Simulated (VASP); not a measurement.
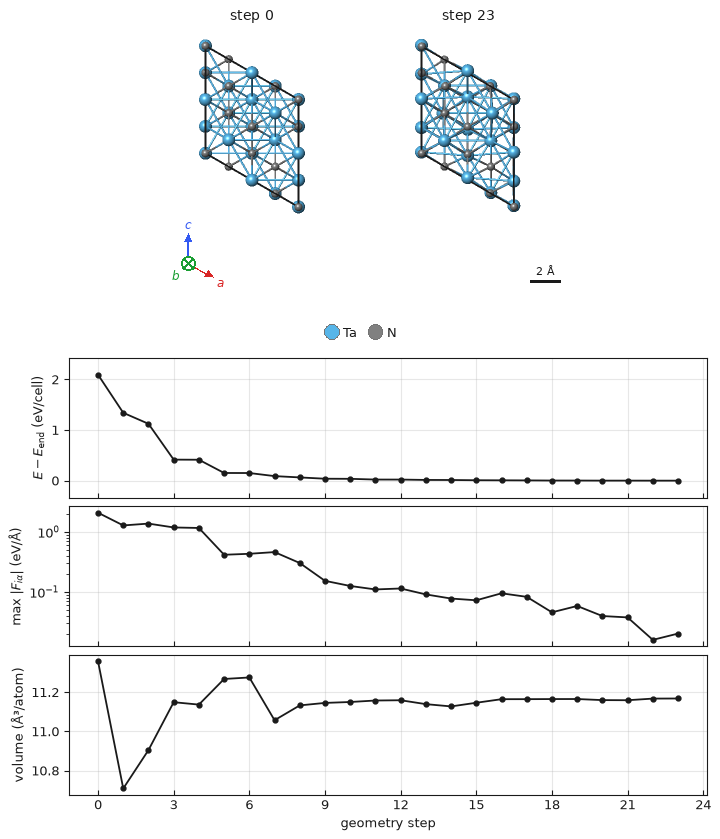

First and last geometry of a relaxation of a defect cell of composition Ta7N8, with the history of the run. Style: ball-and-stick. Shown: the cell of the calculation (origin shifted), along the b axis.

The run lets cell and atoms move.

These are results of Kohn-Sham DFT of a periodic cell, PBE, VASP PAW PBE potentials, recommended in VASP 6.6.1, not measurements.

Input
```
ALGO = Normal
EDIFF = 1E-6
EDIFFG = -0.01
ENCUT = 600
GGA = PE
IBRION = 2
ISIF = 3
ISMEAR = 1
KPAR = 8
LASPH = True
LCHARG = False
LREAL = False
LWAVE = False
NELM = 60
NSW = 60
PREC = Accurate
SIGMA = 0.2
```

Run as
```bash
cat potpaw_PBE.64/Ta_pv/POTCAR potpaw_PBE.64/N/POTCAR > POTCAR
mpirun -np 8 vasp_std > vasp.out
```

**What do the curves and the structures tell?**

The run was cut off at its time limit before the relaxation converged, so the last structure is only a point on the way. The largest moves relative to the cell, 0.22 Å, are those of Ta atoms. By element the largest moves are Ta 0.22 Å, N 0.11 Å. Cell: a 7.621 → 7.572 Å (−0.6 %), b = c 7.621 → 7.585 Å (−0.5 %). Volume −1.7 %. Some distances before and after: Ta–Ta 3.111 → 2.852 Å, Ta–Ta 3.111 → 3.339 Å, N–Ta 2.200 → 1.978 Å, N–Ta 2.200 → 2.406 Å. Bond angles that change, for instance: Ta–N–Ta 90.0° → 97.9°, Ta–N–Ta 90.0° → 82.9°, Ta–N–Ta 90.0° → 97.1°. The energy falls by 2.094 eV per cell of the calculation in 23 geometry steps. Largest force component: 2.1 eV/Å at the start, 0.02 eV/Å at the end. Pressure: −5.67 GPa at the start and −0.11 GPa at the end. It ran on 8 threads of AMD EPYC 9R45 (Zen 5) (shared host).

Limits of the set-up: the periodic images lie only 7.6 Å apart, so the values are limited by the cell's size.

Timing: the PBE cell relaxation behind this (30 atoms in its input) was stopped at its time limit after 75 min of wall time on 8 MPI ranks of AMD EPYC 9R45 (Zen 5). The machine was shared with other jobs.
